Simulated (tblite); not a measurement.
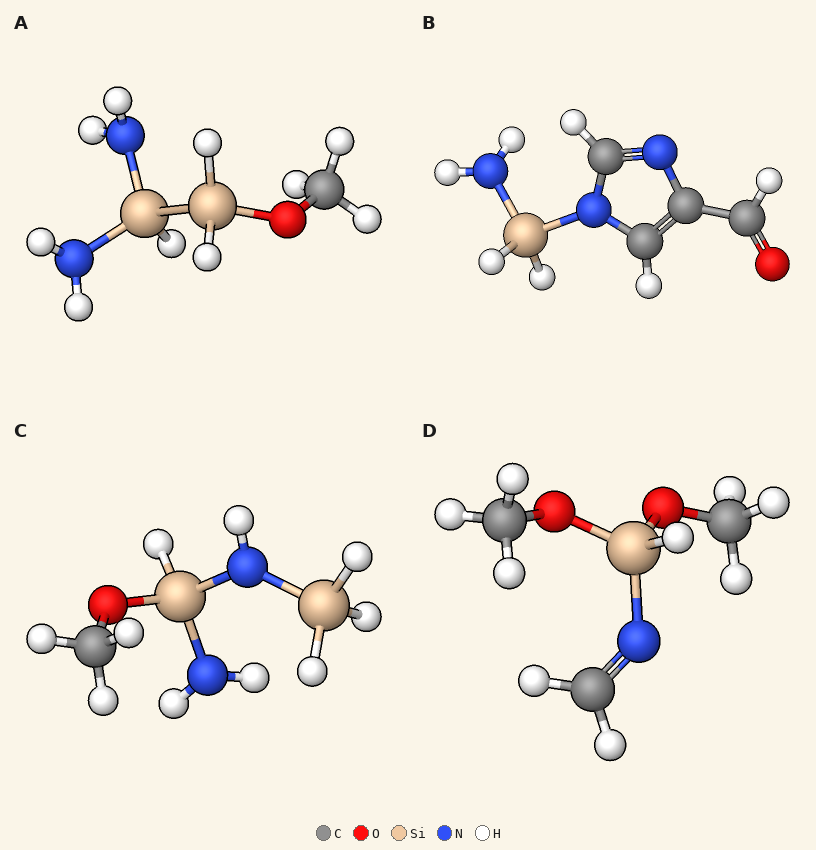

Simulated data, not a measurement (program: tblite).

```xyz
16
charge 0, multiplicity 1
C    -1.2125   -1.9637    0.6139
N    -0.2856   -1.2163    0.9842
Si    0.2298    0.3759    0.5100
O     1.6362    0.2852   -0.2729
C     2.7726   -0.3768    0.1859
O    -0.6361    1.1584   -0.6130
C    -1.9323    1.6442   -0.4661
H    -1.3165   -2.9491    1.0650
H    -1.9586   -1.7093   -0.1477
H     0.2981    1.0638    1.7970
H     3.5003   -0.3971   -0.6258
H     3.2018    0.1487    1.0421
H     2.5370   -1.3982    0.4897
H    -1.9092    2.6719   -0.0941
H    -2.4165    1.6320   -1.4442
H    -2.5160    1.0394    0.2321
```

Which picture belongs to the input above?

D. The file holds C3H9NO2Si, `C=N[SiH](OC)OC`.

Cost: 4 timed runs behind this (inputs of 16 atoms) needed 0.4 to 0.49 s of wall time each, on one thread of Arm Neoverse V1 or Arm Neoverse V2. The hosts were shared with other jobs, which can slow a run.
